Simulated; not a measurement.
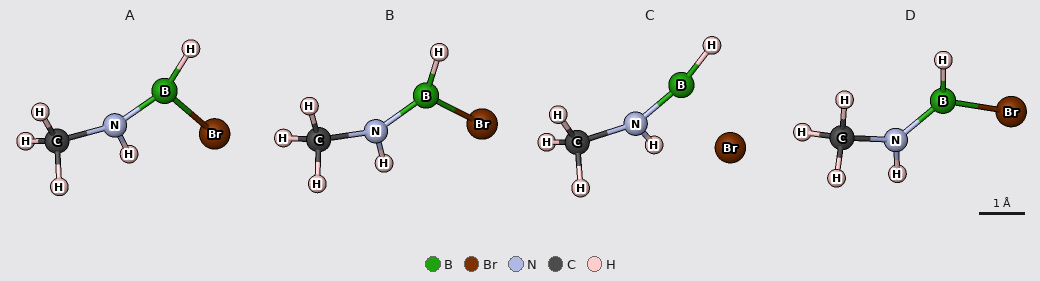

4 geometries from one relaxation of CH5BBrN (started from a transition state, displaced along its imaginary mode), in shuffled order. A ball-and-stick model, seen from a free direction.

The calculation used RKS PBE0-D4/def2-TZVP. Settings: force threshold 0.005 eV/Å; at most 200 steps.

### Order the frames from highest to lowest energy.

C, A, B, D. They are steps 0, 2, 4, 10, at +61.6 kcal/mol, +26.0 kcal/mol, +8.03 kcal/mol relative to the last. The largest move after the best rigid fit is that of the Br atom, 1.01 Å. Largest moves by element: Br 1.01 Å, H 0.81 Å, N 0.48 Å, B 0.48 Å, C 0.15 Å. Some distances before and after: Br–H 2.045 → 2.935 Å, B–Br 2.588 → 1.934 Å, H–N 0.916 → 1.009 Å, Br–N 2.826 → 2.875 Å. New bonds form, among them: B–Br (2.59 → 1.93 Å). Bond angles that change, for instance: N–B–H 162.9° → 122.0°, B–N–H 92.2° → 119.2°, B–N–C 148.5° → 125.8°. After 10 geometry steps the energy has fallen by 61.6 kcal/mol. Largest force component: 5 eV/Å at the start, 0.0029 eV/Å at the end. The run took 33 s on 4 threads of Arm Neoverse V1 (shared host).
